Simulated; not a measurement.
BH$_{4}$SSi (SMILES B[S+]=[SiH2]) (charge +1)

Input file:

```
crystal:
  periodic: [false, false, false]
  atoms:
    - symbol: B
      position_ang: [-2.015688, 0.420893, 0.817345]
    - symbol: S
      position_ang: [-1.440490, -0.633304, -0.598780]
    - symbol: Si
      position_ang: [-0.535609, -2.154432, 0.420702]
    - symbol: H
      position_ang: [-2.592358, 1.402802, 0.478385]
    - symbol: H
      position_ang: [-1.792898, 0.083518, 1.938349]
    - symbol: H
      position_ang: [-0.500310, -2.151956, 1.900374]
    - symbol: H
      position_ang: [0.076734, -3.247046, -0.365248]
basis:
  gaussian: {orbitals: def2-TZVPD}
total_charge: 1
output: {forces: true, orbitals: {seedname: orbitals}}
hamiltonian: {xc: pbe0}
```

Run with:

```sh
dft run input.yaml --threads 1 --pin off --max-ram 2610MiB --events-out events.jsonl --progress --plain --runs-dir runs
```

Geometry: PBE0-D3(BJ)/pcseg-1.

Method: isolated molecule in a Gaussian basis; Kohn-Sham density functional theory, functional PBE0.

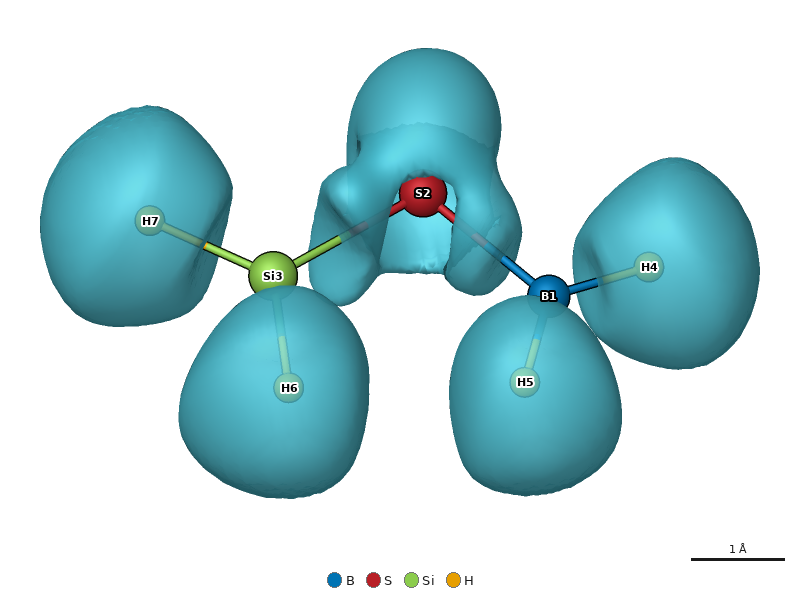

Figure 1. Isosurface of the ELF at 0.8 (cyan), seen at an oblique angle. Core shells and regions of very low density are left out.

Describe the localisation domains.

Answer. The surface consists of four regions around hydrogen nuclei and one region on S in which the atom's valence shell and bonds are merged. Profiles from the grid: B–S (1.86 Å): the ELF peaks at about 0.95 between the atoms, as expected for a covalent bond. Si–S (2.04 Å): the ELF peaks at about 0.90 between the atoms: a covalent bond.

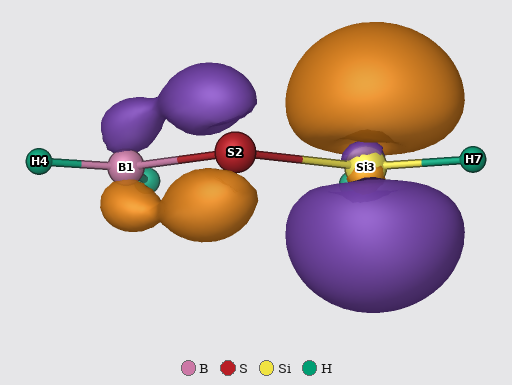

Figure 2. One frontier orbital at ±0.15 Å⁻³ᐟ² (orange and purple are the two phases), seen from one side.

Which orbital is it: HOMO or LUMO?

Answer. The LUMO, at −8.91 eV. Its weight (Hirshfeld) is mainly on Si3 (about 65 %), S2 (about 15 %) and B1 (about 10 %); it changes sign across the molecular plane (π type); π-bonding across B1–S2.

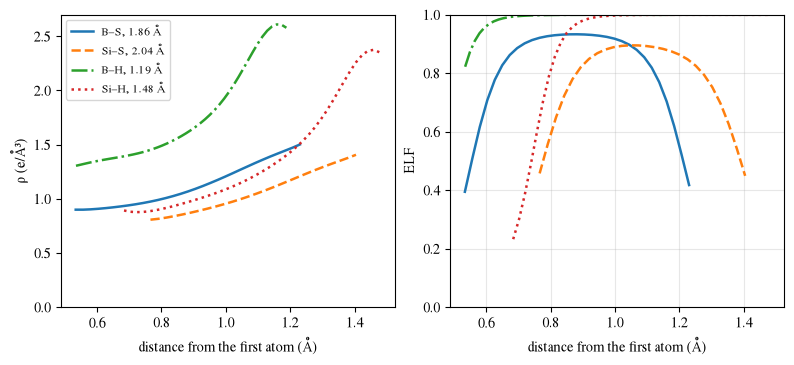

Figure 3. Total electron density and ELF along straight lines between neighbouring atoms. The curves leave out the atomic cores.

Compare the contacts.

Answer. B–S (1.86 Å): ρ at the midpoint is about 1.1 e/Å³; the ELF peaks at about 0.95 between the atoms; localised, covalent bonding.
Si–S (2.04 Å): ρ at the midpoint is about 0.97 e/Å³; the ELF peaks at about 0.90 between the atoms (a covalent bond).
B–H (1.19 Å): ρ is about 1.3 e/Å³ halfway; the ELF climbs to about 1 towards the hydrogen, as it does in any bond to H (a covalent bond by its length).
Si–H (1.48 Å): ρ is about 0.88 e/Å³ halfway; the ELF climbs to about 1 towards the hydrogen.

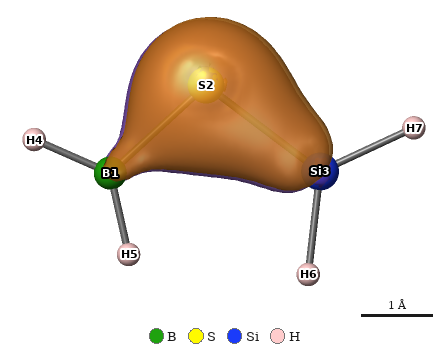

Figure 4. The HOMO−1 at ±0.15 Å⁻³ᐟ² (orange and purple are the two phases), seen across its widest extent.

Describe this orbital and give its energy.

Answer. Its weight (Hirshfeld) is mainly on S2 (about 70 %), Si3 (about 20 %) and B1 (about 10 %); it changes sign across the molecular plane (π type). Its energy is −14.84 eV.

Run time: the run behind this (7 atoms in its input) needed 12 s on one thread of Intel Xeon at 2.5 GHz (Skylake/Cascade Lake). The host was shared, and the program was a development build.
